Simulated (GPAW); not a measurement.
# Where the electrons go in MgTl

MgTl (space group Pm3̄m, No. 221), a = 3.685 Å. The map shows the electron density less that of free, spherical, neutral atoms set at the same places, in a plane through a Tl atom and its nearest Mg neighbour. It comes from a PBE density from GPAW (a 450 eV cutoff and 6 × 6 × 6 k-points). The geometry is the one relaxed with PBE. Red marks more electrons than in the free atoms, blue fewer; grey discs hide the 0.65 Å about each nucleus in or near the plane.

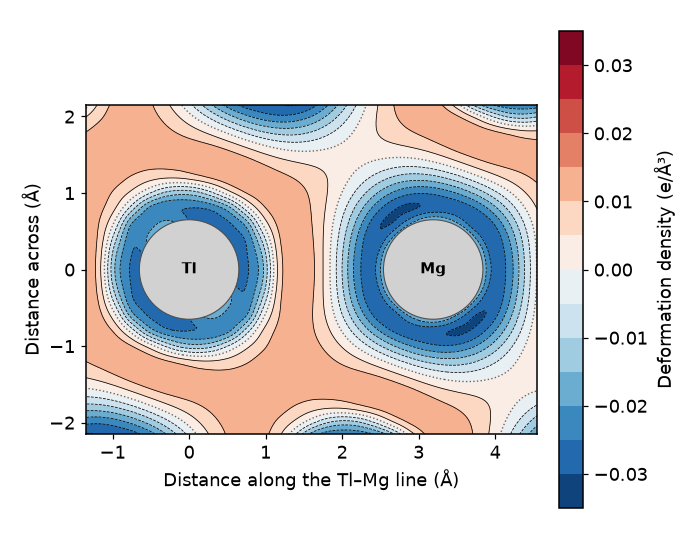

Tl and Mg are 3.19 Å apart, and the deformation density between them is highest about halfway, at 0.016 e/Å³. There is no strong ridge between the nuclei, as is usual for metals, whose bonding electrons are spread over the whole crystal. Counted over the region closer to an atom than to any other, the charges are Tl −0.12 e and Mg +0.12 e (positive where electrons were lost). The structure is taken as given: this run doesn't tell whether it is the form that the compound takes at room conditions.

Values given without a source come from calculations.

Measured cost: 7.5 s on 4 MPI ranks of Arm Neoverse N1, shared host (GPAW, SCF and density, PBE, MgTl, 2 atoms, k-mesh 6×6×6, cutoff 450 eV).
